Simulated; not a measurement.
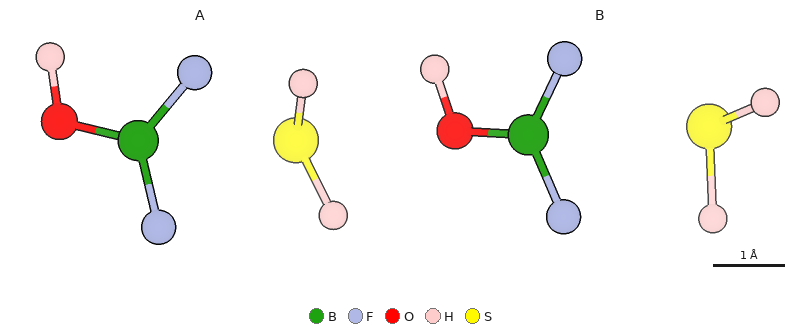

Two geometries of BH$_{3}$SOF$_{2}$, drawn at one scale. One is the start of a relaxation, the other its converged end. A ball-and-stick model, seen at a tilt.

Theory: RHF/def2-SVP. (no spin polarisation; force threshold 0.03 eV/Å; at most 50 steps)

Q: Which geometry has the lower energy?

A: Structure B is the relaxed one. The run was meant to prepare an end point of a later path (reaction) calculation, from a guessed geometry; whether the relaxed structure still is that end point isn't judged here. The largest move after the best rigid fit is that of an H atom, 0.92 Å. By element the largest moves are H 0.92 Å, F 0.53 Å, S 0.27 Å, B 0.20 Å, O 0.15 Å. Some distances before and after: H–S 1.371 → 1.335 Å, B–F 1.323 → 1.316 Å. After 17 accepted moves (24 points after the start) the energy has fallen by 3.66 kcal/mol. Largest force component: 1.1 eV/Å at the start, 0.025 eV/Å at the end. The line search rejected the trial steps at points 5, 8, 12, 13, 15, 21, 23 of the run, counted from 0. The forces were under the threshold at step 9 (counted from 0), but the run went on from there.

Limits of the set-up: Hartree-Fock leaves out electron correlation.

Run time: the run behind this (8 atoms in its input) took 47 s of wall time on one thread of Arm Neoverse V1, with a peak memory of 0.16 GiB. Command: `dft run input.yaml --threads 1 --pin off --max-ram 2048MiB --backend cpu --events-out ev --progress --plain --runs-dir out`. The host was shared, so the time is rough. The program was a development build.
